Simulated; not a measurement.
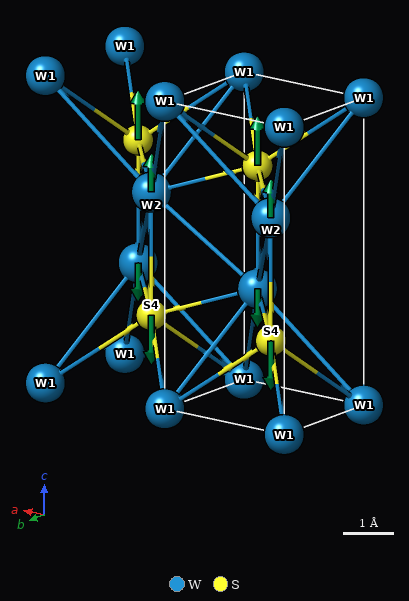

This is a relaxation of solid W3S2 (built on the A-type sesquioxide_164 type) (coarse preliminary run). The starting structure is drawn; green arrows show the displacements (the part carried along by the change of the cell is left out), magnified 5 times.

A ball-and-stick model of the cell of the calculation, repeated 2 × 1 × 1 with one cell outlined, seen from a free direction.

Case: A-type sesquioxide type (P-3m1, No. 164).

These are results of DFT PBE, scalar-relativistic, plane waves, PAW, not measurements. Settings: plane-wave cutoff 420 eV; k-point mesh 6 × 6 × 4; occupations gaussian; smearing width 0.1 eV; collinear spin; cell and atoms relaxed; force threshold 0.04 eV/Å; at most 70 steps.

What happened in the run?

Over 12 accepted moves (14 points after the start) the energy falls by 184 meV per atom. The largest force component goes from 0.63 to 0.017 eV/Å. The pressure goes from −17.11 to −0.04 GPa. The line search rejected the trial step at point 11 of the run, counted from 0. The SCF was repeated once at an unchanged geometry on a basis and grid sized afresh for the cell, which shifted the energy by 0.2 meV per atom at most. The largest moves relative to the cell, 0.21 Å, are those of S atoms. By element the largest moves are S 0.21 Å, W 0.17 Å. The drawn cell changes as follows: a = b 4.029 → 4.139 Å (+2.7 %), c 6.269 → 5.079 Å (−19.0 %); the volume changes by −14.5 %. Among the contacts that change: S–W 3.761 → 2.670 Å, W–W 3.219 → 2.896 Å, S–W 2.787 → 2.603 Å, S–W 2.507 → 2.409 Å. New near contacts form: S–W (3.76 → 2.67 Å). The space group stays P-3m1 (No. 164). The program noted that the starting moments weren't kept.

Time and hardware: the PBE cell relaxation behind this (5 atoms in its input) needed 2 min of wall time on one thread of Intel Xeon Platinum 8488C (Sapphire Rapids), with a peak memory of 0.47 GiB. Launch command: `dft run input.yaml --threads 1 --pin off --max-ram 2560MiB --backend cpu --events-out ev --progress --plain --runs-dir out`. The host was shared, and the program was a development build.
